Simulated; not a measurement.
# What passes: CN in line between two Al chains

The transmission of CN in line between two Al chains, at zero bias (PBE). The grey steps count the channels that the perfect lead has open at each energy, the most that could pass. Both spins are treated alike.

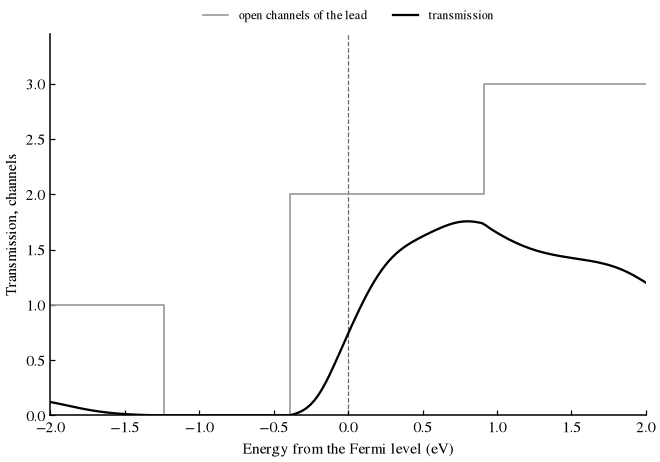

At the Fermi level the lead offers two channels for each spin, of which 0.739 gets through. That makes a conductance of 0.739 G₀ (G₀ = 2e²/h). The leads are straight, evenly spaced chains, which a free chain of such atoms needn't be. Between the leads the chain isn't straight: an atom stands 0.9 Å off the axis.

Values given without a source come from calculations.

The run (SCF and transmission, PBE, Al14CN, 16 atoms, k-mesh 1×1×2, cutoff 420 eV) took 44 s on 4 threads of Arm Neoverse V1, shared host.
